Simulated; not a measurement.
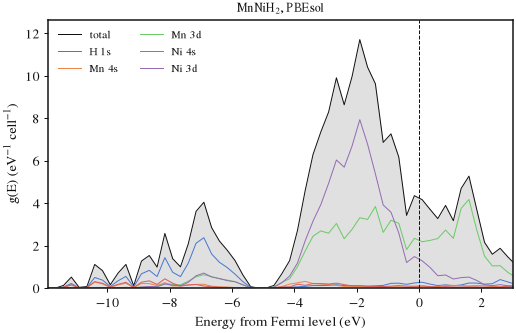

Density of states. Energies are counted from the Fermi level. The partial curves are projected on Löwdin-orthogonalised atomic shells.

System: MnNiH₂, space group P2/m, 8 atoms in the cell.

```cif
data_structure
_symmetry_space_group_name_H-M 'P 1'
_symmetry_Int_Tables_number 1
_cell_length_a 4.6241
_cell_length_b 4.6133
_cell_length_c 2.7845
_cell_angle_alpha 90.000
_cell_angle_beta 90.000
_cell_angle_gamma 97.050
_cell_volume 58.95
loop_
_atom_site_label
_atom_site_type_symbol
_atom_site_fract_x
_atom_site_fract_y
_atom_site_fract_z
_atom_site_occupancy
H1 H 0.00000 0.00000 0.00000 1
Mn1 Mn 0.27400 0.23100 0.50000 1
Mn2 Mn 0.72600 0.76900 0.50000 1
H2 H 0.50000 0.00000 0.00000 1
H3 H 0.00000 0.50000 0.50000 1
H4 H 0.50000 0.50000 0.00000 1
Ni1 Ni 0.20000 0.73600 0.00000 1
Ni2 Ni 0.80000 0.26400 0.00000 1
```

Level of theory: DFT with PBEsol, PAW plane waves, 4×4×6 k mesh, Fermi-Dirac smearing of 0.1 eV.

Q: What is the density of states at the Fermi level?

A: It is a metal. The density of states at the Fermi level is about 4.3 per eV and cell (mean within 0.25 eV), or 0.53 per atom.

Q: Which states dominate at the Fermi level?

A: By projected weight, the states within 0.3 eV of the Fermi level are Mn 3d (55 %) and Ni 3d (35 %).

The run is magnetic, with a net spin moment of 4.7 μB a cell, so time reversal doesn't pair the spinor levels. The structure was built from a prototype or by substitution, so it need not be a known phase. The atoms aren't at rest in this cell (largest force 1.2 eV/Å), so the relaxed material can differ. The cell is at −11 GPa in this functional.

Run time: the run behind this (8 atoms in its input) took 39 s of wall time on 4 threads (processor not recorded). The program was a development build.
